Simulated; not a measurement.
## Is NbAgB in the AlB2 type a stable metal?

The plan: relax NbAgB in the AlB2 type, check its phonons, and, if the lattice is stable, compute its Eliashberg function and ρ(T).

Method: DFT LDA, scalar-relativistic, plane waves, PAW; PAW set soft_1.

The structure was built from a prototype and need not be the compound's stable phase.

### 1. The structure

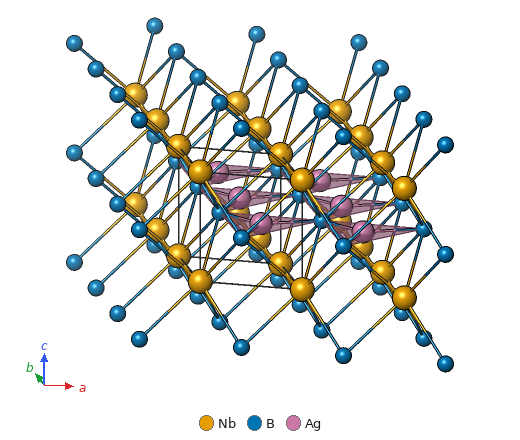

The starting structure, seen slightly off an axis (niobium orange, boron blue, silver pink). 2×3×1 cells are drawn. Some periodic images of atoms are drawn too.

### 2. Relaxing cell and atoms

The structure is brought to rest under this functional.

File input.yaml:

```yaml
crystal:
  lattice:
    - [3.59, 0.0, 0.0]
    - [-1.795, 3.10903, 0.0]
    - [0.0, 0.0, 3.7695]
  atoms:
    - { symbol: Nb, position: [0.0, 0.0, 0.0] }
    - { symbol: B, position: [0.33333333, 0.66666667, 0.5] }
    - { symbol: Ag, position: [0.66666667, 0.33333333, 0.5] }
kpoints:
  mp_grid: { grid: [9, 9, 8] }
hamiltonian:
  xc: lda
  pseudopotentials: { kind: paw, paw: { folder: soft_1 }, xc_functional: pbe }
scf:
  occupations: { method: gaussian, width: 0.1 }
output:
  forces: true
  stress: true
  eigenvalues: true
relax:
  adjacent_minimum: "off"
  f_tol: 0.005
  max_steps: 80
  cell: { stress_tol: 0.05 }
```

Started as:

```console
$ dft run input.yaml --threads 4 --pin off --max-ram 12288MiB --backend cpu --events-out ev --progress --plain --runs-dir out
```

Numbers of over 12 decimals in the logs are rounded to 6 here.

Output:

```text
Engine: dft, aarch64-unknown-linux-gnu
Pseudopotentials: kind: paw
Pseudopotential: Nb, paw, valence charge 13, recommended cutoff 420 eV (normal), soft_1/Nb.paw
Pseudopotential: B, paw, valence charge 3, recommended cutoff 420 eV (normal), soft_1/B.paw
Pseudopotential: Ag, paw, valence charge 19, recommended cutoff 420 eV (normal), soft_1/Ag.paw
Functional definition: SPW92
  exchange = slater_x
  correlation = pw_c
Crystal: 3 atoms, lattice volume = 42.073 Å³
Basis set: ecut = 420 eV, 799 PW (Γ)
Bands: 22, of which v1, the nominal top of the filled ones, is band 18 counted from 1 (17 counted from 0)
Symmetry: 12 space group operations
Space group: P-6m2 (ITA 187), of the structure as read, at distance tolerance 3.5e-5 Å
k-points: 60 of 648 (time reversal used)
Non-local potential: Nb, projectors of the file, l = 0: 3, l = 1: 2, l = 2: 2, l = 3: 1
Non-local potential: B, projectors of the file, l = 0: 2, l = 1: 2, l = 2: 1
Non-local potential: Ag, projectors of the file, l = 0: 3, l = 1: 2, l = 2: 2, l = 3: 1
PAW form: soft (Blöchl's): semilocal exchange-correlation on the pseudo side does not see the compensation charge
PAW frozen core: Nb, regenerated for the run's functional, and the local potential with it (the file was generated under x = pbe(κ = 0.804, μ = 0.219515), c = pbe(β = 0.066725))
PAW frozen core: B, regenerated for the run's functional, and the local potential with it (the file was generated under x = pbe(κ = 0.804, μ = 0.219515), c = pbe(β = 0.066725))
PAW frozen core: Ag, regenerated for the run's functional, and the local potential with it (the file was generated under x = pbe(κ = 0.804, μ = 0.219515), c = pbe(β = 0.066725))
PAW one-centre angular grid: Nb, 590 points (default); XC on 64 Gauss nodes
PAW one-centre angular grid: B, 110 points (default); XC on 64 Gauss nodes
PAW one-centre angular grid: Ag, 590 points (default); XC on 64 Gauss nodes
Initial density: superposition of atomic densities (chi_scale 0.1, normalization cell, long waves kept (reshape's long-wave potential 0.00 eV rms))
Initial wavefunctions: pseudopotential atomic-orbital guess
Functional: x = slater, c = lda
SCF iter   1: F=—  HF=-12052.889576 eV  |F-HF|=—  |Δ(HF+E_count)|=         —  Δρ=1.80e-1  dr2=1.70e1  ethr=3.10e-3  ⟨swp⟩=4.1  Hψ=4881  notcnv=0
preconditioner: auto → Kerker (q_TF=auto, 2.646 Å⁻¹)  [metal: Δε(μ)=0.050 eV  Ē_g=6.952 eV  σ=0.100 eV  W_gap=0.27  n_scr=20 (ndim 8)  ℏωp=25.0 eV  f_vac=0.000  D(μ)=1.77/eV (n_scr^D=20)]
SCF iter   2: F=—  HF=-12049.789631 eV  |F-HF|=—  |Δ(HF+E_count)|=    3.10e0  Δρ=7.28e-2  dr2=3.26e0  ethr=3.10e-3  ⟨swp⟩=2.0  Hψ=3113  notcnv=0  defer=10
SCF iter   3: F=—  HF=-12048.978486 eV  |F-HF|=—  |Δ(HF+E_count)|=   8.11e-1  Δρ=1.72e-2  dr2=1.84e-1  ethr=3.10e-3  ⟨swp⟩=2.0  Hψ=2391  notcnv=0  defer=13
SCF iter   4: F=—  HF=-12048.933715 eV  |F-HF|=—  |Δ(HF+E_count)|=   4.48e-2  Δρ=4.37e-3  dr2=1.05e-2  ethr=5.24e-4  ⟨swp⟩=2.0  Hψ=2083  notcnv=0  defer=11
SCF iter   5: F=—  HF=-12048.931051 eV  |F-HF|=—  |Δ(HF+E_count)|=   2.66e-3  Δρ=6.93e-4  dr2=3.03e-4  ethr=2.99e-5  ⟨swp⟩=1.6  Hψ=2037  notcnv=0  defer=11
SCF iter   6: F=—  HF=-12048.930966 eV  |F-HF|=—  |Δ(HF+E_count)|=   8.50e-5  Δρ=1.81e-4  dr2=2.17e-5  ethr=8.66e-7  ⟨swp⟩=2.3  Hψ=1931  notcnv=0  defer=11
SCF iter   7: F=—  HF=-12048.930954 eV  |F-HF|=—  |Δ(HF+E_count)|=   1.20e-5  Δρ=4.96e-5  dr2=1.18e-6  ethr=6.20e-8  ⟨swp⟩=2.1  Hψ=1589  notcnv=0  defer=11
SCF iter   8: F=-12048.930954 eV  HF=-12048.930954 eV  |F-HF|=8.50e-9  |Δ(HF+E_count)|=   2.39e-7  Δρ=9.44e-6  dr2=3.44e-8  ethr=2.86e-10  ⟨swp⟩=5.8  Hψ=5715  notcnv=0
SCF 1 converged in 8 iterations: F = -12048.930954 eV  dr2 = 3.44e-8
  greatest PAW one-centre occupation: 1.002 electrons in one spin orbital (limit 2), on the Ag atom at site 2 (counted from 0), in its partial waves of l = 0
relax step   1: F+E_penalty+E_count = -12048.93095367 eV  Δ(F+E_penalty+E_count) = +0.000e0 eV  max|allowed force component| = 1.234e-16 eV/Å  Δτ_max = 0.0000 Å  P = -5.113 GPa  Ω = 42.073 Å³  (8 SCF iters, dr2 threshold 1.00e-7 eV, accepted)
Crystal: 3 atoms, lattice volume = 40.297 Å³
Basis set: ecut = 420 eV, 767 PW (Γ)
Initial density: handed on by an earlier stage of this run
Initial wavefunctions: those handed on with the density
iter 1 solved again at ethr=9.76e-5 eV; its pass at ethr=3.10e-3 eV (dr2=3.42e-2 eV) is discarded
SCF iter   1: F=—  HF=-12049.105495 eV  |F-HF|=—  |Δ(HF+E_count)|=         —  Δρ=7.95e-3  dr2=3.39e-2  ethr=9.76e-5  ⟨swp⟩=1.0  Hψ=6811  notcnv=0
preconditioner: auto → none  [metal: Δε(μ)=0.021 eV  Ē_g=7.632 eV  σ=0.100 eV  W_gap=0.12  n_scr=8 (ndim 8)  ℏωp=25.5 eV  f_vac=0.000  D(μ)=1.50/eV (n_scr^D=8)]
SCF iter   2: F=—  HF=-12049.096857 eV  |F-HF|=—  |Δ(HF+E_count)|=   8.64e-3  Δρ=2.53e-3  dr2=1.84e-3  ethr=9.69e-5  ⟨swp⟩=2.0  Hψ=1834  notcnv=0
SCF iter   3: F=—  HF=-12049.096450 eV  |F-HF|=—  |Δ(HF+E_count)|=   4.07e-4  Δρ=8.32e-4  dr2=1.88e-4  ethr=5.26e-6  ⟨swp⟩=2.4  Hψ=2222  notcnv=0
SCF iter   4: F=—  HF=-12049.096409 eV  |F-HF|=—  |Δ(HF+E_count)|=   4.11e-5  Δρ=1.81e-4  dr2=7.17e-6  ethr=5.37e-7  ⟨swp⟩=2.2  Hψ=1794  notcnv=0
iter 5 did not close the SCF: its close was put off for the readings that it lacked (scf_convergence_deferred on its scf_iter line)
SCF iter   5: F=-12049.096408 eV  HF=-12049.096408 eV  |F-HF|=4.82e-8  |Δ(HF+E_count)|=   5.89e-7  Δρ=2.90e-5  dr2=1.85e-7  ethr=2.05e-8  ⟨swp⟩=2.8  Hψ=2420  notcnv=0
SCF iter   6: F=-12049.096408 eV  HF=-12049.096408 eV  |F-HF|=6.40e-9  |Δ(HF+E_count)|=   6.96e-9  Δρ=6.17e-6  dr2=1.21e-8  ethr=5.30e-10  ⟨swp⟩=2.1  Hψ=4499  notcnv=0
SCF 2 converged in 6 iterations: F = -12049.096408 eV  dr2 = 1.21e-8
relax step   2: F+E_penalty+E_count = -12049.09640802 eV  Δ(F+E_penalty+E_count) = -1.655e-1 eV  max|allowed force component| = 1.419e-16 eV/Å  Δτ_max = 0.0000 Å  P = +1.902 GPa  Ω = 40.297 Å³  energy of the carried Pulay correction = +6.836e-4 eV  (6 SCF iters, dr2 threshold 3.00e-7 eV, accepted)
Crystal: 3 atoms, lattice volume = 40.510 Å³
Basis set: ecut = 420 eV, 779 PW (Γ)
iter 1 solved again at ethr=1.34e-4 eV; its pass at ethr=3.10e-3 eV (dr2=4.70e-2 eV) is discarded
SCF iter   1: F=—  HF=-12049.228428 eV  |F-HF|=—  |Δ(HF+E_count)|=         —  Δρ=9.42e-3  dr2=4.75e-2  ethr=1.34e-4  ⟨swp⟩=1.0  Hψ=7258  notcnv=0
preconditioner: auto → none  [metal: Δε(μ)=0.029 eV  Ē_g=7.604 eV  σ=0.100 eV  W_gap=0.16  n_scr=8 (ndim 8)  ℏωp=25.4 eV  f_vac=0.000  D(μ)=1.29/eV (n_scr^D=8)]
SCF iter   2: F=—  HF=-12049.215404 eV  |F-HF|=—  |Δ(HF+E_count)|=   1.30e-2  Δρ=2.94e-3  dr2=3.16e-3  ethr=1.34e-4  ⟨swp⟩=2.0  Hψ=1816  notcnv=0
[...]
relax step   6: F+E_penalty+E_count = -12049.23177296 eV  Δ(F+E_penalty+E_count) = -1.652e-3 eV  max|allowed force component| = 9.869e-17 eV/Å  Δτ_max = 0.0000 Å  P = -0.152 GPa  Ω = 39.925 Å³  energy of the carried Pulay correction = +5.591e-4 eV  (6 SCF iters, dr2 threshold 2.84e-7 eV, accepted)
relax step   7: F+E_penalty+E_count = -12049.23561192 eV  Δ(F+E_penalty+E_count) = -3.839e-3 eV  max|allowed force component| = 3.454e-16 eV/Å  Δτ_max = 0.0000 Å  P = +0.058 GPa  Ω = 39.755 Å³  energy of the carried Pulay correction = +5.679e-4 eV  (6 SCF iters, dr2 threshold 3.00e-7 eV, accepted)
relax step   8: F+E_penalty+E_count = -12049.24388608 eV  Δ(F+E_penalty+E_count) = -8.274e-3 eV  max|allowed force component| = 1.419e-16 eV/Å  Δτ_max = 0.0000 Å  P = +1.213 GPa  Ω = 39.285 Å³  energy of the carried Pulay correction = +6.376e-4 eV  (6 SCF iters, dr2 threshold 3.00e-7 eV, accepted)
relax step   9: F+E_penalty+E_count = -12049.24588021 eV  Δ(F+E_penalty+E_count) = -1.994e-3 eV  max|allowed force component| = 4.318e-17 eV/Å  Δτ_max = 0.0000 Å  P = -0.075 GPa  Ω = 39.652 Å³  energy of the carried Pulay correction = +5.509e-4 eV  (6 SCF iters, dr2 threshold 3.00e-7 eV, accepted)
relax step  10: F+E_penalty+E_count = -12049.24866311 eV  Δ(F+E_penalty+E_count) = -2.783e-3 eV  max|allowed force component| = 2.035e-16 eV/Å  Δτ_max = 0.0000 Å  P = -0.053 GPa  Ω = 39.562 Å³  energy of the carried Pulay correction = +5.450e-4 eV  (6 SCF iters, dr2 threshold 3.00e-7 eV, accepted)
relax step  11: F+E_penalty+E_count = -12049.24872462 eV  Δ(F+E_penalty+E_count) = -6.151e-5 eV  max|allowed force component| = 2.714e-16 eV/Å  Δτ_max = 0.0000 Å  P = -0.025 GPa  Ω = 39.564 Å³  energy of the carried Pulay correction = +5.488e-4 eV  (6 SCF iters, dr2 threshold 4.23e-8 eV, accepted)
relax step  12: F+E_penalty+E_count = -12049.25230556 eV  Δ(F+E_penalty+E_count) = -3.581e-3 eV  max|allowed force component| = 3.454e-16 eV/Å  Δτ_max = 0.0000 Å  P = +0.075 GPa  Ω = 39.564 Å³  stress off target by 1.42e-1 GPa  SCF on the basis re-selected at this cell (its energy is not comparable with the rows above)  (6 SCF iters)
relax step  13: F+E_penalty+E_count = -12049.25233789 eV  Δ(F+E_penalty+E_count) = -3.232e-5 eV  max|allowed force component| = 9.252e-17 eV/Å  Δτ_max = 0.0000 Å  P = -0.002 GPa  Ω = 39.571 Å³  energy of the carried Pulay correction = -1.332e-5 eV  (6 SCF iters, dr2 threshold 5.01e-8 eV, accepted)
iter 1 solved again at ethr=1.98e-8 eV; its pass at ethr=3.10e-3 eV (dr2=6.93e-6 eV) is discarded
SCF iter   1: F=—  HF=-12049.252346 eV  |F-HF|=—  |Δ(HF+E_count)|=         —  Δρ=2.75e-6  dr2=3.36e-10  ethr=1.98e-8  ⟨swp⟩=3.0  Hψ=8747  notcnv=0
eigensolver tolerance schedule: the retry pair's looser diagonalisation over-reported the residual by 20607.40 of it (diagonalisation noise at 0.15 of the residual, at the tolerance the schedule requests for it); recorded, not acted on — ethr = c·dr2/N_el stays at c = 1.0e-1
preconditioner: auto → none  [metal: Δε(μ)=0.033 eV  Ē_g=7.622 eV  σ=0.100 eV  W_gap=0.18  n_scr=8 (ndim 8)  ℏωp=25.7 eV  f_vac=0.000  D(μ)=1.55/eV (n_scr^D=8)]
SCF iter   2: F=—  HF=-12049.252352 eV  |F-HF|=—  |Δ(HF+E_count)|=   6.48e-6  Δρ=1.40e-6  dr2=9.52e-11  ethr=1.00e-12  ⟨swp⟩=3.0  Hψ=2988  notcnv=0
iter 3 did not close the SCF: its close was put off for the readings that it lacked (scf_convergence_deferred on its scf_iter line)
SCF iter   3: F=-12049.252352 eV  HF=-12049.252352 eV  |F-HF|=1.82e-12  |Δ(HF+E_count)|=  2.31e-10  Δρ=3.42e-7  dr2=1.94e-11  ethr=1.00e-12  ⟨swp⟩=1.8  Hψ=1722  notcnv=0
iter 4 did not close the SCF: its close was put off for the readings that it lacked (scf_convergence_deferred on its scf_iter line)
SCF iter   4: F=-12049.252352 eV  HF=-12049.252352 eV  |F-HF|=3.64e-12  |Δ(HF+E_count)|=  9.09e-12  Δρ=5.74e-8  dr2=1.09e-12  ethr=1.00e-12  ⟨swp⟩=1.0  Hψ=1320  notcnv=0
iter 5 did not close the SCF: its close was put off for the readings that it lacked (scf_convergence_deferred on its scf_iter line)
SCF iter   5: F=-12049.252352 eV  HF=-12049.252352 eV  |F-HF|=0.00e0  |Δ(HF+E_count)|=    0.00e0  Δρ=2.58e-8  dr2=2.37e-13  ethr=1.00e-12  ⟨swp⟩=1.0  Hψ=1320  notcnv=0
iter 6 did not close the SCF: its close was put off for the readings that it lacked (scf_convergence_deferred on its scf_iter line)
SCF iter   6: F=-12049.252352 eV  HF=-12049.252352 eV  |F-HF|=0.00e0  |Δ(HF+E_count)|=    0.00e0  Δρ=5.03e-9  dr2=5.71e-15  ethr=1.00e-12  ⟨swp⟩=1.0  Hψ=1320  notcnv=0
SCF iter   7: F=-12049.252352 eV  HF=-12049.252352 eV  |F-HF|=0.00e0  |Δ(HF+E_count)|=  3.64e-12  Δρ=3.95e-10  dr2=5.68e-17  ethr=1.00e-12  ⟨swp⟩=2.0  Hψ=3708  notcnv=0
SCF 14 converged in 7 iterations: F = -12049.252352 eV  dr2 = 5.68e-17
relax step  14: F+E_penalty+E_count = -12049.25235203 eV  Δ(F+E_penalty+E_count) = -1.414e-5 eV  max|allowed force component| = 1.234e-16 eV/Å  Δτ_max = 0.0000 Å  P = -0.002 GPa  Ω = 39.571 Å³  stress off target by 2.68e-3 GPa  SCF on the basis re-selected at this cell (its energy is not comparable with the rows above)  (7 SCF iters)
basis re-selected at this cell: Δ(F+E_penalty+E_count) = -1.414e-5 eV, ΔP = -0.000 GPa vs the last step (what re-selecting the basis moved, of the pressure what is left beyond the Pulay correction that the steps carried, after the strain that the cell walked since its last selection, with what the two solves' SCF thresholds leave and, on support functions, any second-order correction that the steps lacked; it is no m [...]
SCF converged after 7 iterations
Free energy (F): -12049.252352 eV
Harris-Foulkes:  -12049.252352 eV  (|F-HF|=0.00e0)
Internal energy: -12049.244606 eV  (E = F + TS)
E sigma→0 (E₀):  -12049.248479 eV
Entropy (-TS):   -0.007746 eV (-2.582 meV/atom)
Fermi energy:    18.059531 eV
--- Per-component energies (eV) ---
  E_band       = -293.088746
  E_kinetic    = 885.325175
  E_local      = -3072.416129  (includes V_loc(G=0)·N_el)
  E_nonlocal   = 144.621005
  E_hartree    = 1405.315793
  E_xc         = -356.512950
  E_vxc        = -441.442791  (∫ρ·V_xc dr)
  E_paw        = -6865.705118  (= ΣΔE_a)
  E_vpaw       = -619.808018  (= ΣTr[D̂ρ^β])
  E_aug_tail   = 0.000426  (compensation charges beyond the density's cutoff)
  E_ewald      = -4191.069143
  E_core_change = 1.196336  (= ΣΔE_core)
  E_smearing   = -0.007746  (= −TS)
  E_closure    = 0.000000  (closes the sum)
  Σ components = -12049.252352   (vs F -12049.252352, Δ=0.00e0)
--- Forces (eV/Å), atoms counted from 1 ---
  atom   1  Nb     0.00000000    -0.00000000     0.00000000
  atom   2  B      0.00000000    -0.00000000     0.00000000
  atom   3  Ag     0.00000000     0.00000000     0.00000000
  max |Σ_I F_I| component: 1.48e-16 eV/Å
--- Stress (GPa, compression-positive) ---
       -0.002353       0.000000       0.000000
       -0.000000      -0.002353       0.000000
        0.000000       0.000000      -0.002678
  P = ⅓ Tr σ = -0.0025 GPa (-0.025 kbar)
--- Band table (eV; the first three rows and the last of 60) ---
  k-point 0: bands = [... 14 lower, 15.7898, 15.7898, 16.3421, 19.9220, 19.9220, 20.5154, 21.5582, 22.9962]
  k-point 1: bands = [... 14 lower, 16.0912, 16.0912, 16.6424, 19.4907, 19.4907, 19.7923, 21.6366, 23.1379]
  k-point 2: bands = [... 14 lower, 16.5909, 16.8851, 16.8851, 18.8450, 18.8450, 19.4534, 21.7492, 22.5874]
  k-point 59: bands = [... 14 lower, 14.6555, 15.3281, 16.3298, 16.6145, 20.6599, 21.3253, 21.7314, 21.8284]
--- Relaxed structure (12 steps of the walk, 12 accepted, 2 SCFs on fresh bases) ---
  F+E_penalty+E_count = -12049.25235203 eV   max|allowed force component| = 1.234e-16 eV/Å   (the final SCF, on the basis selected at the relaxed cell)
  cell:  # Å, volume = 39.5711 Å³
    - [3.889214, 0, 0.0]
    - [-1.944607, 3.368158, 0.0]
    - [0.0, 0.0, 3.020810]
  atoms:
    - { symbol: Nb, position: [0, 0, 0.0] }
    - { symbol: B, position: [0.333333, 0.666667, 0.5] }
    - { symbol: Ag, position: [0.666667, 0.333333, 0.5] }
```

The job ended after 18 s (4 threads of Arm Neoverse V2, shared host; peak memory 0.48 GiB; 67 s of CPU time).

The steps of the relaxation:

| step | energy less that of the first step (eV) | largest force component (eV/Å) | pressure (GPa) | volume (Å³) |
| --- | --- | --- | --- | --- |
| 1 | 0.0000 | 0.0000 | -5.11 | 42.07 |
| 2 | -0.1655 | 0.0000 | 1.90 | 40.30 |
| 3 | -0.2838 | 0.0000 | -1.70 | 40.51 |
| 4 | -0.2971 | 0.0000 | 1.04 | 39.84 |
| 5 | -0.2992 | 0.0000 | 0.12 | 39.95 |
| 6 | -0.3008 | 0.0000 | -0.15 | 39.93 |
| 7 | -0.3047 | 0.0000 | 0.06 | 39.76 |
| 8 | -0.3129 | 0.0000 | 1.21 | 39.28 |
| 9 | -0.3149 | 0.0000 | -0.07 | 39.65 |
| 10 | -0.3177 | 0.0000 | -0.05 | 39.56 |
| 11 | -0.3178 | 0.0000 | -0.02 | 39.56 |
| 12* | -0.3214 | 0.0000 | 0.07 | 39.56 |
| 13 | -0.3214 | 0.0000 | 0.00 | 39.57 |
| 14* | -0.3214 | 0.0000 | 0.00 | 39.57 |

Relaxation steps marked * repeat the geometry before them on a plane-wave basis chosen anew for their cell, so energy and pressure can jump there.

The run keeps the 12 symmetry operations that it works with, so distortions that break them were not tested.

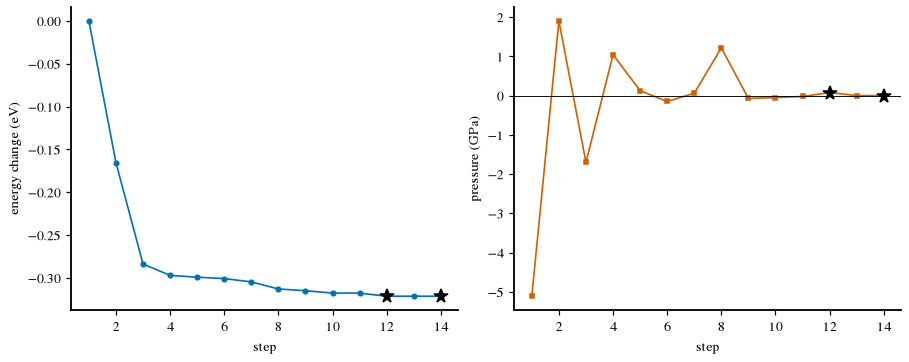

Energy and pressure along the relaxation. Stars mark steps on a basis chosen anew.

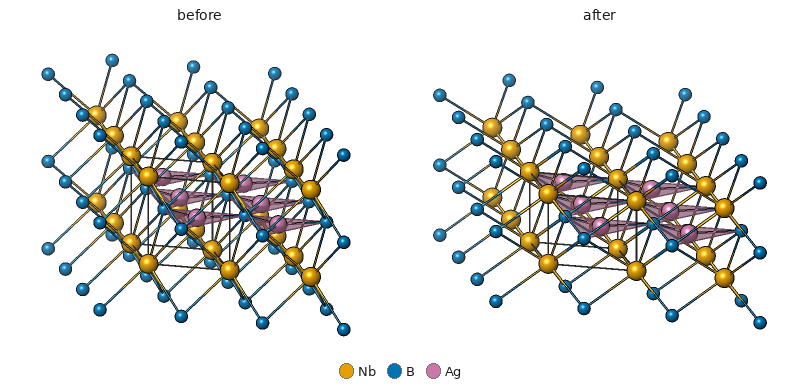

The structure before and after the relaxation, drawn at the same scale.

| cell as run | before | after | change |
| --- | --- | --- | --- |
| a (Å) | 3.590 | 3.889 | +8.3 % |
| b (Å) | 3.590 | 3.889 | +8.3 % |
| c (Å) | 3.769 | 3.021 | -19.9 % |
| volume (Å³/atom) | 14.02 | 13.19 | -5.9 % |

The relaxed structure:

```
Nb B Ag
1.0
     3.88921    0.00000    0.00000
    -1.94461    3.36816    0.00000
     0.00000    0.00000    3.02081
Nb B Ag
1 1 1
Direct
  0.00000 0.00000 0.00000
  0.33333 0.66667 0.50000
  0.66667 0.33333 0.50000
```

This step gave:

```yaml
pressure: -0.002461 GPa
volume_per_atom: 13.19 Å³/atom
metallic_on_mesh: yes
gap_on_the_k_mesh: 0 eV
```

The largest force is now zero by symmetry and the largest stress component 0.0027 GPa.

### 3. Relaxing tightly for phonons

No force is left; the cell is relaxed once more with another smearing and tight thresholds.

input.yaml, the sections that differ from step 2:

```yaml
crystal:
  lattice:
    - [3.8892140676, 0.0, 0.0]
    - [-1.9446070338, 3.3681581833, 0.0]
    - [0.0, 0.0, 3.0208098174]
  atoms:
    - { symbol: Nb, position: [0.0, 0.0, 0.0] }
    - { symbol: B, position: [0.3333333333, 0.6666666667, 0.5] }
    - { symbol: Ag, position: [0.6666666667, 0.3333333333, 0.5] }
kpoints:
  mp_grid: { grid: [9, 9, 10] }
scf:
  occupations: { method: methfessel_paxton, width: 0.2 }
relax:
  adjacent_minimum: "off"
  f_tol: 0.001
  max_steps: 60
  cell: { stress_tol: 0.01 }
# hamiltonian, output: as in step 2
```

Output:

```text
[the first part of the log is left out]
  E_paw        = -6865.721312  (= ΣΔE_a)
  E_vpaw       = -619.835539  (= ΣTr[D̂ρ^β])
  E_aug_tail   = 0.000426  (compensation charges beyond the density's cutoff)
  E_ewald      = -4191.212434
  E_core_change = 1.196336  (= ΣΔE_core)
  E_smearing   = 0.000651  (= −TS)
  E_closure    = -0.000000  (closes the sum)
  Σ components = -12049.252881   (vs F -12049.252881, Δ=0.00e0)
[...]
--- Stress (GPa, compression-positive) ---
        0.000239       0.000000       0.000000
        0.000000       0.000239       0.000000
        0.000000       0.000000      -0.001289
  P = ⅓ Tr σ = -0.0003 GPa (-0.003 kbar)
--- Band table (eV; the first three rows and the last of 72) ---
[...]
--- Relaxed structure (4 steps of the walk, 4 accepted, 1 SCFs on fresh bases) ---
[...]
cell:  # Å, volume = 39.5598 Å³
    - [3.892265, 0.0, 0.0]
    - [-1.946132, 3.370800, 0.0]
    - [0.0, 0.0, 3.015217]
  atoms:
    - { symbol: Nb, position: [0, 0, 0.0] }
    - { symbol: B, position: [0.333333, 0.666667, 0.500000] }
    - { symbol: Ag, position: [0.666667, 0.333333, 0.500000] }
```

Elapsed: 6.9 s, on 4 threads; peak memory 0.48 GiB.

Relaxation path:

| step | energy less that of the first step (eV) | largest force component (eV/Å) | pressure (GPa) | volume (Å³) |
| --- | --- | --- | --- | --- |
| 1 | 0.0000 | 0.0000 | -0.02 | 39.57 |
| 2 | -0.0001 | 0.0000 | 0.17 | 39.53 |
| 3 | -0.0001 | 0.0000 | -0.05 | 39.57 |
| 4 | -0.0001 | 0.0000 | 0.00 | 39.56 |
| 5 | -0.0001 | 0.0000 | 0.00 | 39.56 |

The log counts 1 steps on a newly chosen plane-wave basis, not all of them marked here; energy and pressure can jump at such steps.

| conventional cell, symmetrised | before | after | change |
| --- | --- | --- | --- |
| a (Å) | 3.889 | 3.892 | +0.1 % |
| b (Å) | 3.889 | 3.892 | +0.1 % |
| c (Å) | 3.021 | 3.015 | -0.2 % |
| volume (Å³/atom) | 13.19 | 13.19 | -0.0 % |

The relaxed structure:

```cif
data_structure
_symmetry_space_group_name_H-M 'P 1'
_symmetry_Int_Tables_number 1
_cell_length_a 3.8923
_cell_length_b 3.8923
_cell_length_c 3.0152
_cell_angle_alpha 90.000
_cell_angle_beta 90.000
_cell_angle_gamma 120.000
_cell_volume 39.56
loop_
_atom_site_label
_atom_site_type_symbol
_atom_site_fract_x
_atom_site_fract_y
_atom_site_fract_z
_atom_site_occupancy
Nb1 Nb 0.00000 0.00000 0.00000 1
B2 B 0.33333 0.66667 0.50000 1
Ag3 Ag 0.66667 0.33333 0.50000 1
```

This step gave:

| Property | Result |
| --- | --- |
| pressure | -2.70e-4 GPa |

The largest force is now zero by symmetry and the largest stress component 0.0013 GPa, small enough for phonons.

(Continued in part 2 of 3.)

[Logs are printed without paths, hosts, clocks, repeated set-up lines and the standing remarks that a program may print on its own settings, such as how far it seeks lower states.]

[Hosts, paths, dates, database ids (printed as entryN), source tags and the programs' standing remarks are cut or masked in the printed files.]
